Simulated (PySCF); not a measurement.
## Hs⁸²⁺: atomic calculation

- system: Hs⁸²⁺, configuration 1s2 2s2 2p6 3s2 3p6 3d8, multiplicity 3.
- method: unrestricted PBE0, even-tempered 16s13p7d4f3g, spin-free X2C-1e, Gaussian nucleus (PySCF)

## Input
```python
from pyscf import gto, scf, dft, mp, cc
mol = gto.M(atom="Hs 0 0 0", charge=82, spin=2, symmetry="D2h",
            basis=gto.etbs([(0, 16, 31, 2.5), (1, 13, 40, 2.5), (2, 7, 40, 2.5), (3, 4, 150, 2.7), (4, 3, 230, 2.7)]),
            nucmod="G")
mf = dft.UKS(mol, xc="PBE0").sfx2c1e()
mf.irrep_nelec = {'Ag': (5, 3), 'B1g': (1, 1), 'B2g': (1, 1), 'B3g': (1, 1), 'B1u': (2, 2), 'B2u': (2, 2), 'B3u': (2, 2)}
mf.kernel()
```

The script is an equivalent of what the driver set up; the driver started from orbitals of its own, so the log can be shorter than this script's would be, and it computed the properties (radii, ⟨L²⟩, response) afterwards. It held the occupations shell by shell, which the script's counts by irreducible representation don't always enforce.

## Output (extracts)
```
damping factor = 0
level_shift factor = 0
DIIS = <class 'pyscf.scf.diis.CDIIS'>
diis_start_cycle = 1
diis_space = 10
diis_damp = 0
SCF conv_tol = 1e-09
SCF conv_tol_grad = None
number electrons alpha = 14  beta = 12
XC functionals = PBE0
    C. Adamo and V. Barone.,  J. Chem. Phys. 110, 6158 (1999)
    M. Ernzerhof and G. E. Scuseria.,  J. Chem. Phys. 110, 5029 (1999)
cycle= 1 E= -35099.2217962483  delta_E= -0.0313  |g|= 0.0652  |ddm|= 0.0126
cycle= 2 E= -35099.2217972086  delta_E= -9.6e-07  |g|= 0.00105  |ddm|= 7.91e-05
cycle= 3 E= -35099.221797209  delta_E= -4e-10  |g|= 1.25e-05  |ddm|= 1.83e-06
converged SCF energy = -35099.221797209  <S^2> = 2.0000149  2S+1 = 3.0000099
```

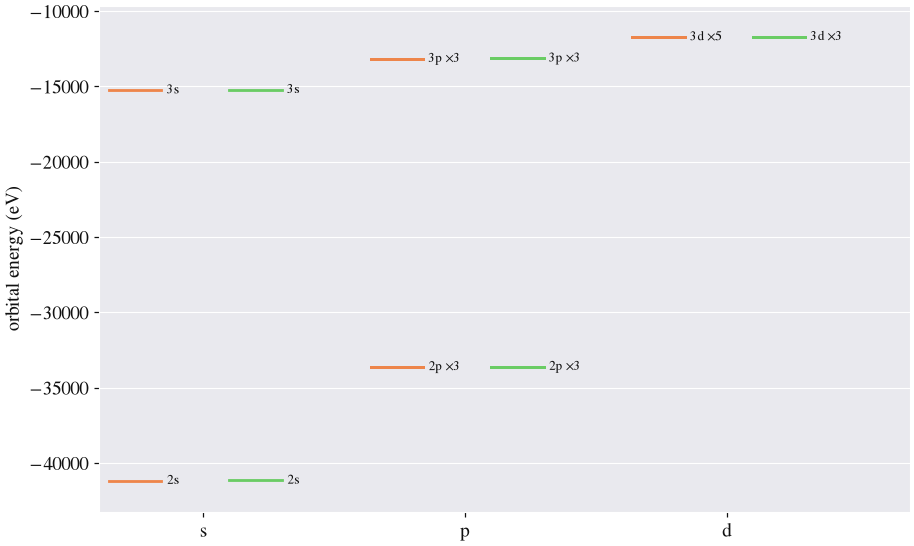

Figure 1. Orbital energies of the mean field, from the top down to −41.17 keV, by angular momentum, α spin at the left of each column and β at the right; ×n counts the orbitals under one label. The highest filled orbital is 3d β at −11.70 keV, the lowest empty one d β at −11.64 keV.

## Key numbers

- outcome: converged
- total energy: −35099.2218 hartree
- ⟨S²⟩: 2.000
- ⟨L²⟩: 12.00
- SCF iterations: 3
- hardware: 1 CPU thread, shared host
- CPU time: 4.1 s (integrals apart)
